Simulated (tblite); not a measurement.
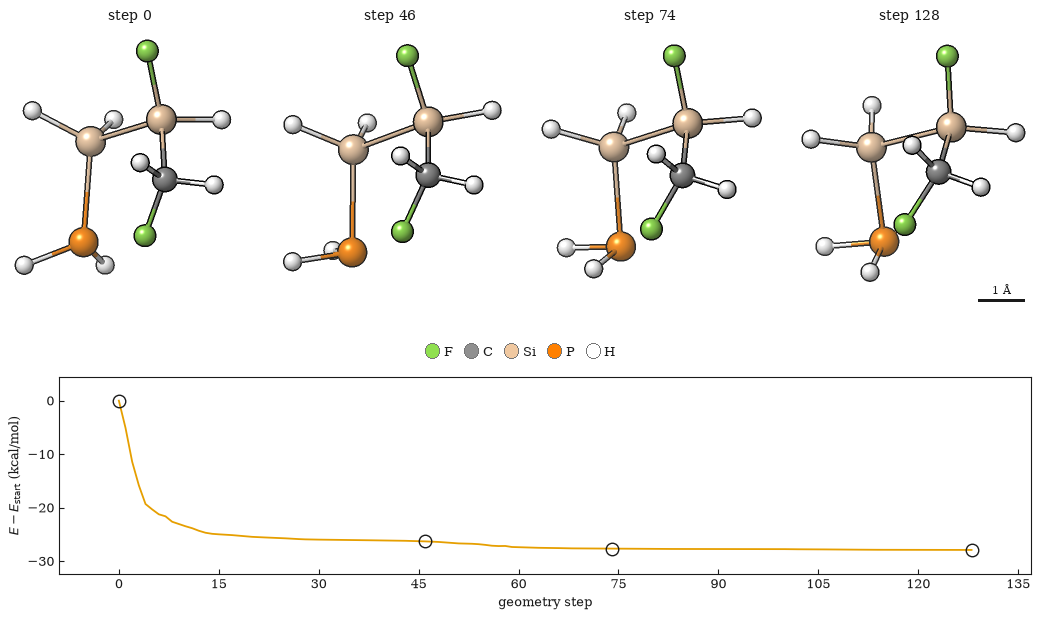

Frames of a relaxation of CH₇F₂PSi₂, marked on the history of the run. A ball-and-stick model, seen from a free direction.

Theory: tblite 0.8.0, GFN2-xTB geometry optimisation, gas phase. 

Q: Describe the path.

A: After 128 geometry steps the energy has fallen by 27.9 kcal/mol. An H atom moves most after the best rigid fit: 1.44 Å. Largest moves by element: H 1.44 Å, P 0.94 Å, F 0.61 Å, Si 0.30 Å, C 0.26 Å. Some distances before and after: Si–Si 2.213 → 2.316 Å, F–Si 1.678 → 1.621 Å, H–P 1.437 → 1.381 Å, P–Si 2.201 → 2.241 Å. Among the angles between lasting bonds that change: H–P–H 113.9° → 92.8°, Si–P–H 113.7° → 95.4°, Si–P–H 111.1° → 94.9°. Among other motions, groups turn about Si–Si by about 40°. Cost: 0.94 s on 1 thread of Intel(R) Xeon(R) Platinum 8488C, with other jobs on the host. From step 0 to 46: an H atom moves most (0.82 Å), energy −26.3 kcal/mol. From step 46 to 74: an H atom moves most (0.96 Å), energy −1.36 kcal/mol. From step 74 to 128: an H atom moves most (0.43 Å), energy −0.24 kcal/mol.
